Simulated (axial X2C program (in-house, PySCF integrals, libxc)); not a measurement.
Relativistic diatomic calculation, with input and output: RuBe

- system: RuBe, single determinant with Ω = 1.
- method: PBE0, two-component X2C with atomic mean-field Coulomb and Gaunt terms, Ru dyall-cv3z, Be dyall-cv3z (cores contracted) (axial X2C program (in-house, PySCF integrals, libxc))

## Input
```
{"zs": [44, 4], "q": 0, "bas": ["dyall-cv3z", "dyall-cv3z"], "levels": ["PBE0", "HF", "TPSSh"], "cc": true, "r0": 2.27, "thr": -2.0, "nmax": 90, "npts": 10, "nst": 2, "ntry": 6}
```

The line is the task of a batch: nuclear charges, charge, bases, the levels to run, a first guess of the distance and further settings. This report covers PBE0 with spin-orbit coupling. The log is that of the reference distance 1.934 Å, started from orbitals converged before.

The run was one of a batch that the task file lists, launched with:
```bash
python <driver script> task.json out
```

## Output
```
two-component X2C + atomic mean field  PBE0
basis functions 204  fitting functions 920  grid points 5080
iter        total energy     max residual
   1      -4542.923297961     2.53e-05
   2      -4542.923297962     2.91e-06
converged
one-electron -6357.71331716  Coulomb 1906.15032143  exact exchange -33.77062824  xc functional -103.50764168  nuclear repulsion 48.15676790  atomic mean-field constant -2.23880021
```

## The points of the curve

```tsv
R (Å)	E (hartree)	dipole (D; origin at the first atom, positive when the second is positive)	highest filled (eV)	lowest empty (eV)
1.818	−4542.919952	−1.60	−5.14	−2.12
1.876	−4542.922618	−1.63	−5.05	−2.12
1.934	−4542.923298	−1.67	−4.97	−2.15
2.002	−4542.922211	−1.72	−4.89	−2.17
2.069	−4542.919657	−1.77	−4.81	−2.18
```

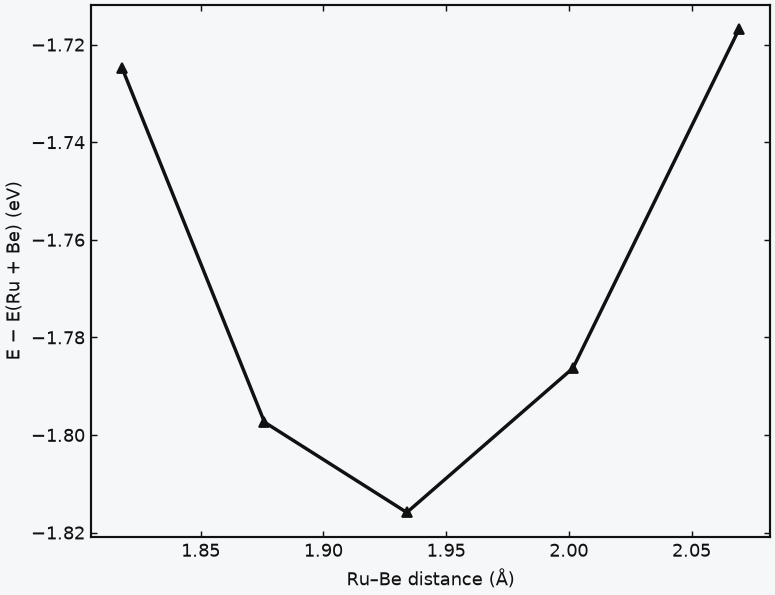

Fig. 1: Energy at 5 bond lengths, for one set of occupations held fixed; the line joins the points. A polynomial of degree 3 through 5 points gives rₑ = 1.928 Å, ωₑ = 639.4 cm⁻¹ and Bₑ = 0.5475 cm⁻¹. The minimum lies 1.82 eV below Ru + Be, each computed as one determinant at the same level.

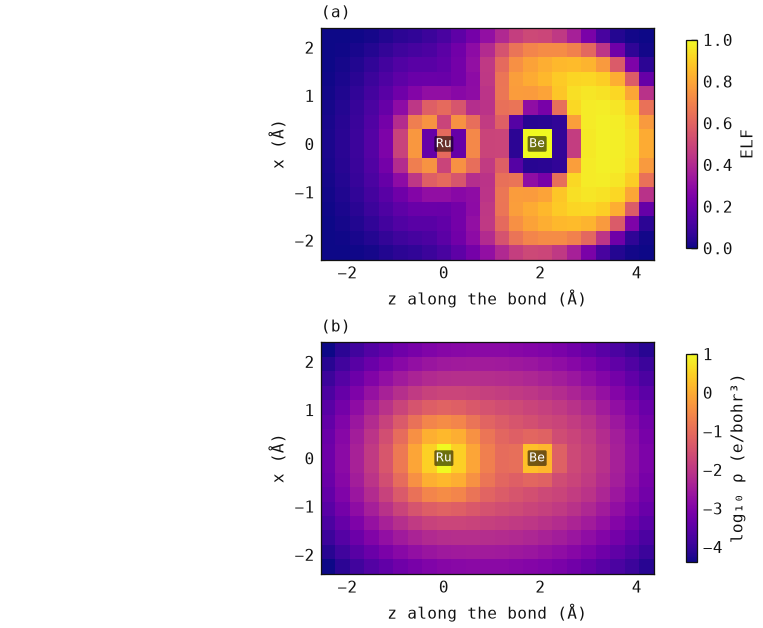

Fig. 2: (a) electron localisation function; (b) electron density on a logarithmic scale, in a plane that holds the axis, at 1.93 Å, on points 0.3 Å apart (one half computed, the other mirrored); the structure near the nuclei is finer than these points.

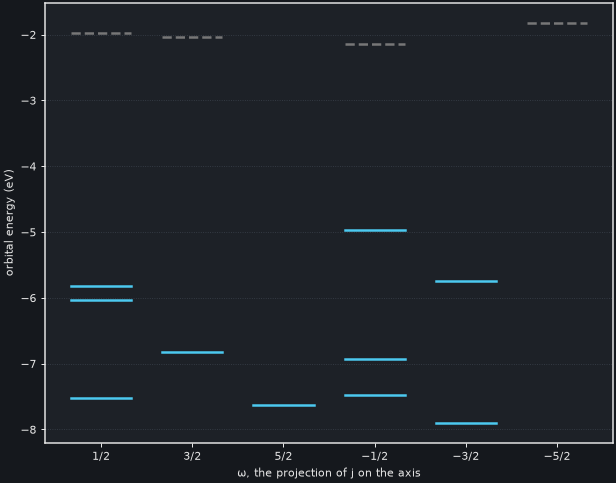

Fig. 3: Orbital energies near the frontier at 1.93 Å, filled (solid) and empty (dashed). The highest filled spinor (−1/2; 44 % Ru d, 22 % Be s) lies at −4.97 eV, the lowest empty one (−1/2; 38 % Be p, 36 % Ru s) at −2.15 eV.

## Results in brief

| quantity | value |
| --- | --- |
| outcome | converged |
| bond length rₑ | 1.928 Å |
| ωₑ | 639.4 cm⁻¹ |
| energy at the minimum | −4542.92330 hartree |
| depth below the fragments | 1.82 eV |
| hardware | 1 thread of Arm Neoverse V2, 24 GiB of memory available, shared host |
| wall time | 11 s |
| peak memory | 0.67 GiB |

## Notes

Limits: 5 of the 10 points asked for were kept.
